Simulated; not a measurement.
**ClGaH₄OSSi (SMILES S[SiH](Cl)[O][GaH2]): density, localisation and related maps**

Input file:

```
crystal:
  periodic: [false, false, false]
  atoms:
    - {symbol: S, position_ang: [-1.031255, 1.992626, 0.695423]}
    - {symbol: Si, position_ang: [0.678123, 0.720170, 0.652065]}
    - {symbol: Cl, position_ang: [1.884814, 1.569286, -0.780537]}
    - {symbol: O, position_ang: [0.310065, -0.801521, 0.280911]}
    - {symbol: Ga, position_ang: [-0.386614, -1.630462, -1.161261]}
    - {symbol: H, position_ang: [-1.599935, 1.305264, 1.702705]}
    - {symbol: H, position_ang: [1.404962, 0.739234, 1.935405]}
    - {symbol: H, position_ang: [-0.532984, -0.774877, -2.451481]}
    - {symbol: H, position_ang: [-0.727176, -3.119700, -0.873241]}
basis:
  gaussian: {orbitals: def2-TZVPP}
hamiltonian: {xc: pbe0, dispersion: d4}
output: {orbitals: {seedname: orbitals}}
```

Command:

```sh
dft run in.yaml --threads 4 --pin off --events-out ev --progress --plain --max-ram 10444MiB
```

Geometry: PBE0-D4/def2-TZVP.

The calculation used an electronic-structure code, RKS PBE0-D4/def2-TZVPP.

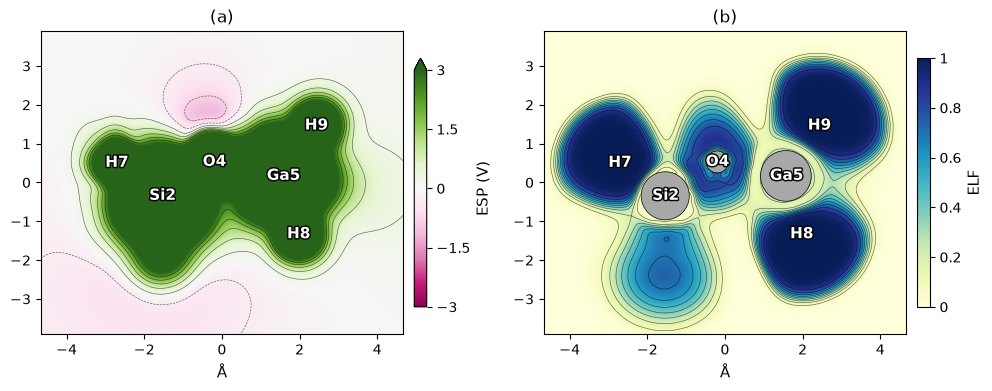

Figure 1. (a) molecular electrostatic potential; (b) ELF on the plane of atoms O4, Ga5 and H8. Grey discs cover the atomic cores in the ELF map.

Q: What do the fields say about this system?

A:
- The section cuts through Si, O, Ga and H sites.
- Si–O (1.61 Å): the ELF peaks at about 0.85 between the atoms, as expected for a short, strongly polar bond.
- Ga–O (1.80 Å): the ELF peaks at about 0.85 in the valence shell of O, 0.6 Å from its nucleus, and is about 0.20 at the midpoint.
- Si–H (1.47 Å): the ELF climbs to about 1 towards the hydrogen, as it does in any bond to H.
- Ga–H (1.55 Å): the ELF climbs to about 1 towards the hydrogen.
- The ELF also peaks beside O4, away from the bonds: lone-pair regions.
- In this plane, outside the dense part of the molecule, the potential is most negative (−1.1 V) near O4.

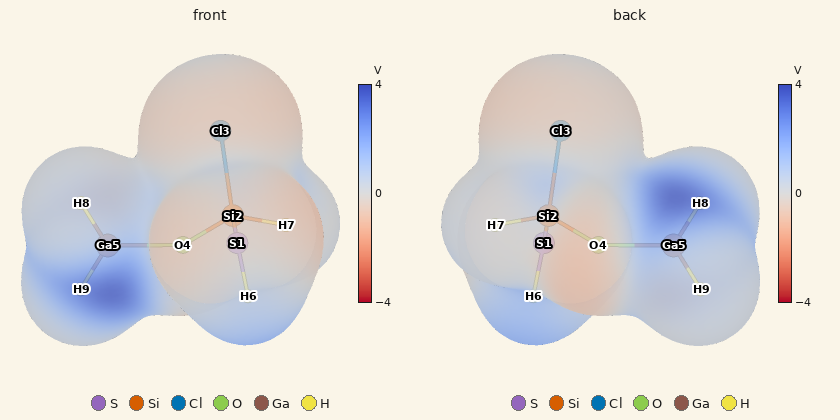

Figure 2. The molecular electrostatic potential painted on the density surface at 0.002 e/bohr³, seen from the front and from behind; red is negative and blue positive.

Q: Where is the surface potential most negative and most positive?

A: The most negative region (about −0.8 V, or −18 kcal/mol for a unit charge) lies over O4, the most positive (about +3.4 V, or +78 kcal/mol for a unit charge) over Ga5.

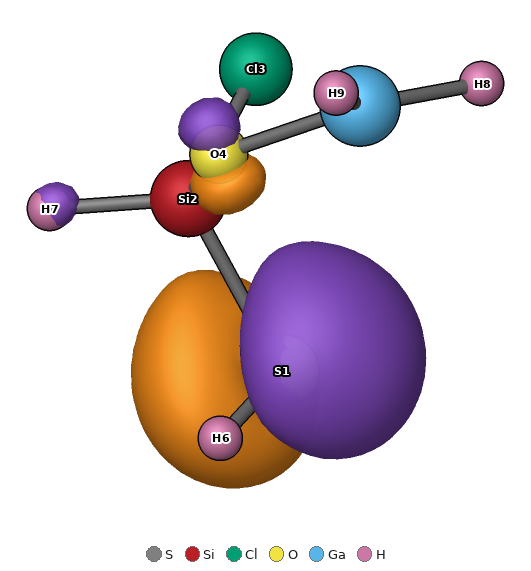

Figure 3. The HOMO at ±0.15 Å⁻³ᐟ² (orange and purple are the two phases), seen at an oblique angle.

Q: Describe this orbital and give its energy.

A: By Hirshfeld shares it lies mainly on S1 (about 80 %); largely a lone pair of S1. Its energy is −7.69 eV.

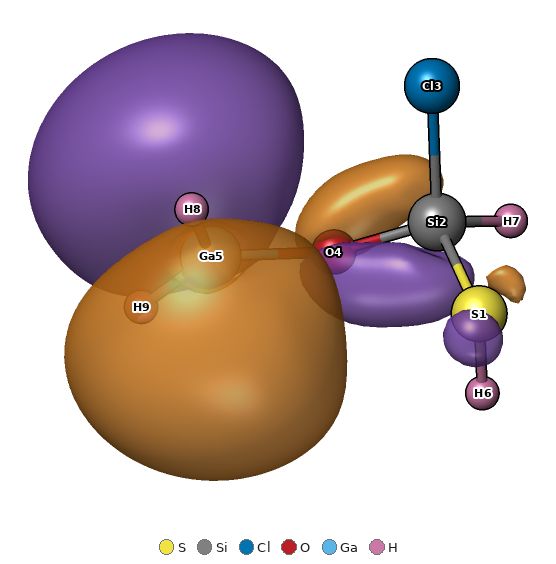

Figure 4. The LUMO at ±0.05 Å⁻³ᐟ² (orange and purple are the two phases), seen across its widest extent.

Q: Describe this orbital and give its energy.

A: Its weight (Hirshfeld) is mainly on Ga5 (about 80 %). Its energy is −1.67 eV.

Cost: a run of the PBE0-D4/def2-TZVPP single point behind this (9 atoms in its input) needed 4.9 s of wall time on 4 threads of Arm Neoverse V2. The host was shared with other jobs. The program was a development build.
